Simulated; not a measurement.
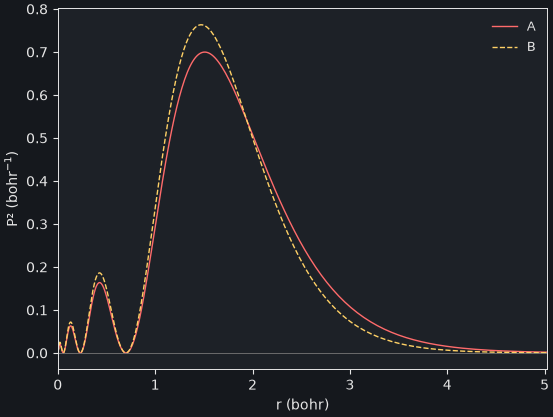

Two charge states of selenium were computed: Se in [Ar] 3d10 4s2 4p4 (both spins equally filled); Se²⁺ in [Ar] 3d10 4s2 4p2 (both spins equally filled). Method: scalar-relativistic Kohn-Sham, PBEsol, spin-polarised, spherical densities, finite nucleus; computed with the in-house radial solver.

The plot shows P² of the 4s up orbital in both runs (large components where relativistic).

Which curve belongs to which run?

Answer. A is Se in [Ar] 3d10 4s2 4p4 (both spins equally filled) (⟨r⟩ = 1.79 bohr, eigenvalue −17.3 eV); B is Se²⁺ in [Ar] 3d10 4s2 4p2 (both spins equally filled) (⟨r⟩ = 1.69 bohr, eigenvalue −37.7 eV). Fewer electrons screen less, so the orbital shrinks.

Two timed runs behind this took 0.15 s of wall time each, on one thread of Arm Neoverse V2. The hosts were shared, so the times are rough.
